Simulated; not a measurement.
# MgAlF5: which structure is lowest, part 4 of 4

2 trial structures of MgAlF5 are relaxed, then compared.

DFT PBE, scalar-relativistic, plane waves, PAW. The steps go on from the part before.

## (8) Relaxing cell and atoms (candidate B)

Input file input.yaml:

```yaml
crystal:
  lattice:
    - [3.256045543, 0.0, 0.0]
    - [0.0, 3.256045543, 0.0]
    - [0.0, 0.0, 6.4314466811]
  atoms:
    - { symbol: Mg, position: [0.0, 0.0, 0.0] }
    - { symbol: Al, position: [0.0, 0.0, 0.5] }
    - { symbol: F, position: [0.5, 0.5, 0.0] }
    - { symbol: F, position: [0.5, 0.0, 0.3226517116] }
    - { symbol: F, position: [0.0, 0.5, 0.3226517116] }
    - { symbol: F, position: [0.5, 0.0, 0.6773482884] }
    - { symbol: F, position: [0.0, 0.5, 0.6773482884] }
basis:
  ecutwfc: 420
kpoints:
  mp_grid: { grid: [8, 8, 4] }
hamiltonian:
  xc: pbe
scf:
  occupations: { method: gaussian, width: 0.02 }
output:
  forces: true
  stress: true
  eigenvalues: true
relax:
  adjacent_minimum: "off"
  f_tol: 0.01
  max_steps: 80
  cell: { stress_tol: 0.05 }
```

Command:

```sh
$ dft run input.yaml --threads 1 --pin off --max-ram 2560MiB --backend cpu --events-out ev --progress --plain --runs-dir out
```

Output:

```text
Warning: RAYON_NUM_THREADS=1 ignored (pool sized by the plan → 1); use --threads N
Engine: dft, aarch64-unknown-linux-gnu
Pseudopotentials: kind: paw
Pseudopotential: Mg, paw, valence charge 10, recommended cutoff 420 eV (normal), Mg.paw
Pseudopotential: Al, paw, valence charge 3, recommended cutoff 420 eV (normal), Al.paw
Pseudopotential: F, paw, valence charge 7, recommended cutoff 420 eV (normal), F.paw
Functional definition: PBE
  parameter kappa = 0.804
  parameter beta = 0.06672455060314922
  exchange = pbe_x(kappa = kappa, mu = beta*pi^2/3)
  correlation = pbe_c(beta = beta)
Crystal: 7 atoms, lattice volume = 68.185 Å³
Basis set: ecut = 420 eV, 1357 PW (Γ), exchange–correlation on 48×48×90 points (8 copies of the dense FFT grid, shifted against one another)
Bands: 31, of which v1, the nominal top of the filled ones, is band 24 counted from 1 (23 counted from 0)
Symmetry: 16 space group operations
Space group: P4/mmm (ITA 123), of the structure as read, at distance tolerance 4.1e-5 Å
k-points: 45 of 256
Non-local potential: Mg, projectors of the file, l = 0: 3, l = 1: 2, l = 2: 1
Non-local potential: Al, projectors of the file, l = 0: 2, l = 1: 2, l = 2: 1
Non-local potential: F, projectors of the file, l = 0: 2, l = 1: 2, l = 2: 1
PAW form: soft (Blöchl's): semilocal exchange-correlation on the pseudo side does not see the compensation charge
PAW one-centre angular grid: Mg, 110 points (default); XC on 64 Gauss nodes
PAW one-centre angular grid: Al, 110 points (default); XC on 64 Gauss nodes
PAW one-centre angular grid: F, 110 points (default); XC on 64 Gauss nodes
Initial density: superposition of atomic densities (neutral atoms: chi_scale 0, normalization atom), corrected by the library's trained network
Initial wavefunctions: pseudopotential atomic-orbital guess
Functional: x = pbe(κ = 0.804, μ = 0.2195149727645171), c = pbe(β = 0.06672455060314922)
SCF iter   1: F=—  HF=-6509.070963 eV  |F-HF|=—  |Δ(HF+E_count)|=         —  Δρ=3.30e-3  dr2=7.99e-3  ethr=1.77e-3  ⟨swp⟩=6.2  Hψ=6567  notcnv=0
preconditioner: auto → none  [insulator: Δε(μ)=2.841 eV  Ē_g=17.960 eV  σ=0.020 eV  W_gap=1.00  n_scr=16 (ndim 8)  ℏωp=28.4 eV  f_vac=0.009  D(μ)=0.00/eV (n_scr^D=0)  ε∞_Penn≈3.5]
SCF iter   2: F=—  HF=-6509.069270 eV  |F-HF|=—  |Δ(HF+E_count)|=   1.69e-3  Δρ=1.33e-3  dr2=7.22e-4  ethr=1.66e-5  ⟨swp⟩=2.2  Hψ=2631  notcnv=0  defer=75
SCF iter   3: F=—  HF=-6509.069478 eV  |F-HF|=—  |Δ(HF+E_count)|=   2.08e-4  Δρ=3.59e-4  dr2=4.49e-5  ethr=1.50e-6  ⟨swp⟩=2.2  Hψ=2178  notcnv=0  defer=75
SCF iter   4: F=—  HF=-6509.069382 eV  |F-HF|=—  |Δ(HF+E_count)|=   9.64e-5  Δρ=7.12e-5  dr2=2.11e-6  ethr=9.35e-8  ⟨swp⟩=2.0  Hψ=2079  notcnv=0  defer=75
iter 5 did not close the SCF: its close was put off for the readings that it lacked (scf_convergence_deferred on its scf_iter line)
SCF iter   5: F=-6509.069383 eV  HF=-6509.069383 eV  |F-HF|=8.95e-8  |Δ(HF+E_count)|=   1.12e-6  Δρ=1.63e-5  dr2=6.47e-8  ethr=4.39e-9  ⟨swp⟩=2.0  Hψ=2028  notcnv=0  defer=75
SCF iter   6: F=-6509.069383 eV  HF=-6509.069383 eV  |F-HF|=1.91e-9  |Δ(HF+E_count)|=   1.02e-7  Δρ=2.78e-6  dr2=2.79e-9  ethr=1.35e-10  ⟨swp⟩=7.1  Hψ=6115  notcnv=0
SCF 1 converged in 6 iterations: F = -6509.069383 eV  dr2 = 2.79e-9
relax step   1: F+E_penalty+E_count = -6509.06938284 eV  Δ(F+E_penalty+E_count) = +0.000e0 eV  max|allowed force component| = 1.748e-3 eV/Å  Δτ_max = 0.0000 Å  P = +0.054 GPa  Ω = 68.185 Å³  (6 SCF iters, dr2 threshold 1.00e-7 eV, accepted)
Crystal: 7 atoms, lattice volume = 68.225 Å³
Basis set: ecut = 420 eV, 1365 PW (Γ), exchange–correlation on 48×48×90 points (8 copies of the dense FFT grid, shifted against one another)
Initial density: handed on by an earlier stage of this run
Initial wavefunctions: those handed on with the density
iter 1 solved again at ethr=2.64e-8 eV; its pass at ethr=3.10e-3 eV (dr2=1.27e-5 eV) is discarded
SCF iter   1: F=—  HF=-6509.069336 eV  |F-HF|=—  |Δ(HF+E_count)|=         —  Δρ=1.11e-4  dr2=1.21e-5  ethr=2.64e-8  ⟨swp⟩=2.0  Hψ=6622  notcnv=0
preconditioner: auto → none  [insulator: Δε(μ)=2.767 eV  Ē_g=17.940 eV  σ=0.020 eV  W_gap=1.00  n_scr=16 (ndim 8)  ℏωp=28.4 eV  f_vac=0.010  D(μ)=0.00/eV (n_scr^D=0)  ε∞_Penn≈3.5]
SCF iter   2: F=—  HF=-6509.069195 eV  |F-HF|=—  |Δ(HF+E_count)|=   1.41e-4  Δρ=5.72e-5  dr2=1.45e-6  ethr=2.51e-8  ⟨swp⟩=2.1  Hψ=2090  notcnv=0
SCF iter   3: F=—  HF=-6509.069194 eV  |F-HF|=—  |Δ(HF+E_count)|=   2.51e-7  Δρ=1.84e-5  dr2=1.01e-7  ethr=3.01e-9  ⟨swp⟩=2.2  Hψ=1809  notcnv=0
iter 4 did not close the SCF: its close was put off for the readings that it lacked (scf_convergence_deferred on its scf_iter line)
SCF iter   4: F=-6509.069194 eV  HF=-6509.069194 eV  |F-HF|=1.06e-9  |Δ(HF+E_count)|=  3.86e-10  Δρ=3.58e-6  dr2=4.49e-9  ethr=2.10e-10  ⟨swp⟩=2.2  Hψ=2094  notcnv=0
iter 5 did not close the SCF: its close was put off for the readings that it lacked (scf_convergence_deferred on its scf_iter line)
SCF iter   5: F=-6509.069194 eV  HF=-6509.069194 eV  |F-HF|=7.28e-11  |Δ(HF+E_count)|=  7.68e-10  Δρ=6.25e-7  dr2=1.58e-10  ethr=9.34e-12  ⟨swp⟩=2.0  Hψ=2136  notcnv=0
SCF iter   6: F=-6509.069194 eV  HF=-6509.069194 eV  |F-HF|=9.09e-13  |Δ(HF+E_count)|=  9.82e-11  Δρ=7.29e-8  dr2=1.63e-12  ethr=1.00e-12  ⟨swp⟩=1.4  Hψ=3126  notcnv=0
SCF 2 converged in 6 iterations: F = -6509.069194 eV  dr2 = 1.63e-12
relax step   2: F+E_penalty+E_count = -6509.06919449 eV  Δ(F+E_penalty+E_count) = +1.884e-4 eV  max|allowed force component| = 5.399e-4 eV/Å  Δτ_max = 0.0005 Å  P = +0.013 GPa  Ω = 68.225 Å³  energy of the carried Pulay correction = -2.103e-4 eV  (6 SCF iters, dr2 threshold 7.92e-8 eV, accepted)
Initial wavefunctions: pseudopotential atomic-orbital guess (no wavefunctions were taken with the density)
iter 1 solved again at ethr=4.10e-8 eV; its pass at ethr=3.10e-3 eV (dr2=1.97e-5 eV) is discarded
SCF iter   1: F=—  HF=-6509.069473 eV  |F-HF|=—  |Δ(HF+E_count)|=         —  Δρ=5.70e-5  dr2=6.99e-8  ethr=4.10e-8  ⟨swp⟩=3.6  Hψ=10436  notcnv=0
preconditioner: auto → none  [insulator: Δε(μ)=2.763 eV  Ē_g=17.939 eV  σ=0.020 eV  W_gap=1.00  n_scr=16 (ndim 8)  ℏωp=28.4 eV  f_vac=0.010  D(μ)=0.00/eV (n_scr^D=0)  ε∞_Penn≈3.5]
SCF iter   2: F=—  HF=-6509.069352 eV  |F-HF|=—  |Δ(HF+E_count)|=   1.22e-4  Δρ=2.85e-5  dr2=2.08e-8  ethr=1.46e-10  ⟨swp⟩=2.8  Hψ=2689  notcnv=0
SCF iter   3: F=—  HF=-6509.069356 eV  |F-HF|=—  |Δ(HF+E_count)|=   4.36e-6  Δρ=1.26e-5  dr2=2.97e-9  ethr=4.33e-11  ⟨swp⟩=2.0  Hψ=2013  notcnv=0
SCF iter   4: F=—  HF=-6509.069357 eV  |F-HF|=—  |Δ(HF+E_count)|=   8.95e-7  Δρ=5.04e-6  dr2=6.32e-10  ethr=6.20e-12  ⟨swp⟩=2.0  Hψ=2330  notcnv=0
iter 5 did not close the SCF: its close was put off for the readings that it lacked (scf_convergence_deferred on its scf_iter line)
SCF iter   5: F=-6509.069357 eV  HF=-6509.069357 eV  |F-HF|=7.64e-9  |Δ(HF+E_count)|=   1.61e-7  Δρ=1.07e-6  dr2=2.47e-11  ethr=1.32e-12  ⟨swp⟩=2.0  Hψ=2422  notcnv=0
SCF iter   6: F=-6509.069357 eV  HF=-6509.069357 eV  |F-HF|=1.84e-10  |Δ(HF+E_count)|=   7.46e-9  Δρ=2.22e-7  dr2=6.92e-12  ethr=1.00e-12  ⟨swp⟩=2.9  Hψ=4279  notcnv=0
SCF 3 converged in 6 iterations: F = -6509.069357 eV  dr2 = 6.92e-12
relax step   3: F+E_penalty+E_count = -6509.06935719 eV  Δ(F+E_penalty+E_count) = -1.627e-4 eV  max|allowed force component| = 5.309e-4 eV/Å  Δτ_max = 0.0000 Å  P = +0.019 GPa  Ω = 68.225 Å³  stress off target by 3.93e-2 GPa  SCF on the basis re-selected at this cell (its energy is not comparable with the rows above)  (6 SCF iters)
basis re-selected at this cell: Δ(F+E_penalty+E_count) = -1.627e-4 eV, ΔP = +0.006 GPa vs the last step (what re-selecting the basis moved, of the pressure what is left beyond the Pulay correction that the steps carried, after the strain that the cell walked since its last selection, with what the two solves' SCF thresholds leave and, on support functions, any second-order correction that the steps lacked; it is no measure of the basis error at this ecutwfc). This SCF's stress stands 3.93e-2 GPa from its target on what of the cell is left free (relax.cell.stress_tol is 5.00e-2 GPa) and its largest allowed force component is 5.31e-4 eV/Å (relax.f_tol is 1.00e-2 eV/Å): within both
SCF converged after 6 iterations
Free energy (F): -6509.069357 eV
Harris-Foulkes:  -6509.069357 eV  (|F-HF|=1.84e-10)
Internal energy: -6509.069357 eV  (E = F + TS)
E sigma→0 (E₀):  -6509.069357 eV
Fermi energy:    6.789676 eV
--- Per-component energies (eV) ---
  E_band       = -462.809074
  E_kinetic    = 1141.545632
  E_local      = -4025.939127  (includes V_loc(G=0)·N_el)
  E_nonlocal   = 469.967682
  E_hartree    = 1449.259320
  E_xc         = -470.144117
  E_vxc        = -581.297265  (∫ρ·V_xc dr)
  E_paw        = -1764.080828  (= ΣΔE_a)
  E_vpaw       = -365.615208  (= ΣTr[D̂ρ^β])
  E_aug_tail   = 0.010564  (compensation charges beyond the density's cutoff)
  E_ewald      = -3309.688484
  E_smearing   = -0.000000  (= −TS)
  E_closure    = 0.000000  (closes the sum)
  Σ components = -6509.069357   (vs F -6509.069357, Δ=0.00e0)
--- Forces (eV/Å), atoms counted from 1 ---
  atom   1  Mg     0.00000000     0.00000000     0.00000000
  atom   2  Al     0.00000000     0.00000000     0.00000000
  atom   3  F      0.00000000     0.00000000     0.00000000
  atom   4  F      0.00000000     0.00000000     0.00053091
  atom   5  F      0.00000000     0.00000000     0.00053091
  atom   6  F      0.00000000     0.00000000    -0.00053091
  atom   7  F      0.00000000     0.00000000    -0.00053091
  max |Σ_I F_I| component: 5.20e-18 eV/Å
--- Stress (GPa, compression-positive) ---
        0.039286       0.000000       0.000000
        0.000000       0.039286       0.000000
        0.000000       0.000000      -0.021554
  P = ⅓ Tr σ = 0.0190 GPa (0.190 kbar)
--- Band table (eV; the first three rows and the last of 45) ---
  k-point 0: bands = ["-70.1976", "-36.9765", "-36.9291", "-36.9291", "-17.8244", "-16.9344", "-16.3393", "-15.6034", "-15.0240", "-0.7710", "0.2383", "0.2383", "1.0502", "1.0502", "1.3478", "1.8666", "2.0929", "2.0929", "3.9082", "3.9414", "4.2742", "4.2742", "4.5538", "4.5538", "8.1708", "12.5998", "13.2209", "16.6885", "16.8876", "18.5903", "18.5903"]
  k-point 1: bands = ["-70.1976", "-36.9765", "-36.9291", "-36.9291", "-17.7922", "-17.0243", "-16.2793", "-15.6025", "-15.0251", "-0.8587", "0.2683", "0.2683", "0.9873", "0.9873", "1.6446", "1.8943", "2.1295", "2.1295", "3.5400", "3.8990", "4.2620", "4.2620", "4.5667", "4.5667", "8.6109", "11.5423", "14.3194", "16.7782", "16.9281", "18.2536", "18.6694"]
  k-point 2: bands = ["-70.1976", "-36.9765", "-36.9291", "-36.9291", "-17.7546", "-17.1094", "-16.2297", "-15.6015", "-15.0263", "-0.9362", "0.3028", "0.3028", "0.9215", "0.9215", "1.9231", "2.0645", "2.1628", "2.1628", "3.0577", "3.8554", "4.2501", "4.2501", "4.5781", "4.5781", "9.2042", "10.7471", "15.1751", "16.8023", "16.8703", "17.6280", "18.7658"]
  k-point 44: bands = ["-70.1963", "-36.9744", "-36.9398", "-36.9398", "-16.5498", "-16.5498", "-16.2350", "-15.9214", "-15.9214", "-2.4077", "-1.1756", "-0.0152", "0.7697", "0.7697", "0.8640", "0.8640", "1.1950", "3.1941", "3.6857", "3.6857", "3.8784", "4.2865", "5.1820", "5.4074", "11.8198", "13.8137", "16.0983", "16.0983", "16.6018", "17.3273", "17.3273"]
--- Relaxed structure (2 steps of the walk, 2 accepted, 1 SCFs on fresh bases) ---
  F+E_penalty+E_count = -6509.06935719 eV   max|allowed force component| = 5.309e-4 eV/Å   (the final SCF, on the basis selected at the relaxed cell)
  cell:  # Å, volume = 68.2248 Å³
    - [3.2556618592784936, 0.0, 0.0]
    - [0.0, 3.2556618592784936, 0.0]
    - [0.0, 0.0, 6.436709481279124]
  atoms:
    - { symbol: Mg, position: [-1.518342823753843e-36, 2.7231148469498274e-37, 0.0] }
    - { symbol: Al, position: [-1.3202981076120374e-37, 4.1259315862876167e-38, 0.5] }
    - { symbol: F, position: [0.5, 0.5, 0.0] }
    - { symbol: F, position: [0.5, -7.42667685531771e-38, 0.32273526468723784] }
    - { symbol: F, position: [1.023231033399329e-36, 0.5, 0.32273526468723784] }
    - { symbol: F, position: [0.5, 9.902235807090282e-38, 0.6772647353127621] }
    - { symbol: F, position: [1.023231033399329e-36, 0.5, 0.6772647353127621] }
```

Wall time 17 s (1 thread of Arm Neoverse V1, shared host); peak memory 0.36 GiB.

Relaxation path:

```
step  energy from step 1 (eV/cell)  largest force component (eV/Å)  pressure (GPa)  volume (Å³)
   1                        0.0000                          0.0017            0.05        68.19
   2                        0.0002                          0.0005            0.01        68.22
   3                        0.0000                          0.0005            0.02        68.22
```

Step 1 is the start. Step 3 repeats the geometry before it on a plane-wave basis chosen anew for that cell, so its energy need not be comparable with the rows above.

|  | before | after | change |
| --- | --- | --- | --- |
| a (Å) | 3.256 | 3.256 | 0.0 % |
| b (Å) | 3.256 | 3.256 | 0.0 % |
| c (Å) | 6.431 | 6.437 | +0.1 % |
| volume (Å³/atom) | 9.74 | 9.75 | +0.1 % |
| shortest distance (Å) | 1.988 | 1.988 | 0.0 % |
| space group (0.01 Å) | P4/mmm | P4/mmm | same |

Forces and stress were held to the start's 16 operations: a distortion of lower symmetry was not tested.

## (9) Ranking

What follows sums up all 4 parts.

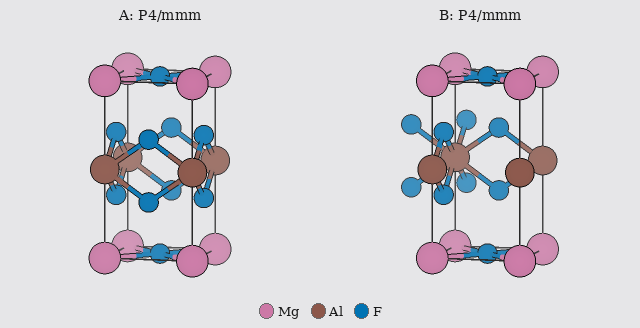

The relaxed structures, one cell each, at one scale.

Formation energies count from the elements, computed with the same settings in runs not shown here.

| candidate | start | space group at the end | atoms | volume (Å³/atom) | energy above the lowest (meV/atom) | gap on the mesh (eV) | formation energy (eV/atom) |
| --- | --- | --- | --- | --- | --- | --- | --- |
| A | TbIn5Rh type (P4/mmm, No. 123) | P4/mmm | 7 | 9.75 | 0.0 | 2.76 | -2.828 |
| B | YbGa5Co type (P4/mmm, No. 123) | P4/mmm | 7 | 9.75 | 0.0 | 2.76 | -2.828 |

**Reading.** A and B end within 0.1 meV/atom of each other in the same space group, most likely the same structure. Other structures, not tried here, may lie lower. With -2.83 eV/atom the lowest lies under the elements, which doesn't yet make it stable against other compounds of them.

The gaps are Kohn-Sham values of a semilocal functional, not quasiparticle or optical gaps. Such gaps usually fall short of the measured ones.
